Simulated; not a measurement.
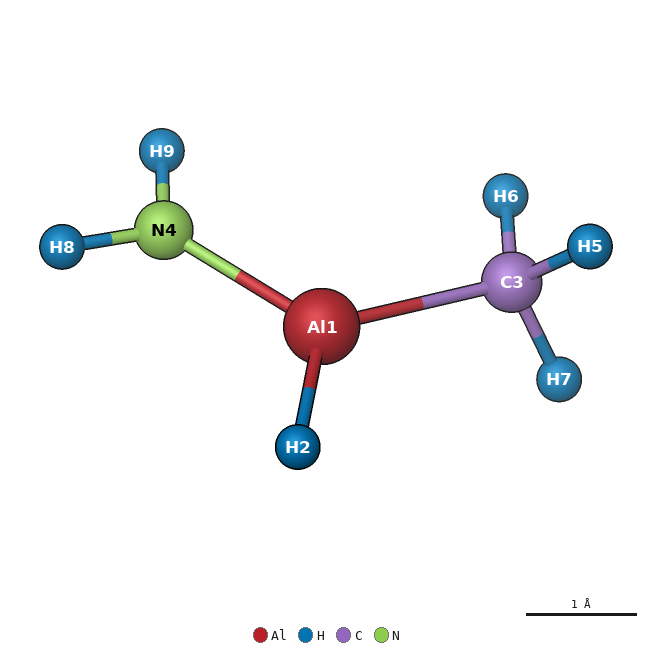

The geometry was computed by an optimisation with PBE0-D4/def2-TZVP.

Give the bond lengths.

```tsv
bond	length (Å)
Al1–H2	1.588
Al1–C3	1.949
Al1–N4	1.770
C3–H5	1.095
C3–H6	1.093
C3–H7	1.095
N4–H8	1.007
N4–H9	1.007
```

Timing: the PBE0-D4/def2-TZVP relaxation behind this (9 atoms in its input) took 65 s of wall time on 4 threads (processor not recorded). The program was a development build.
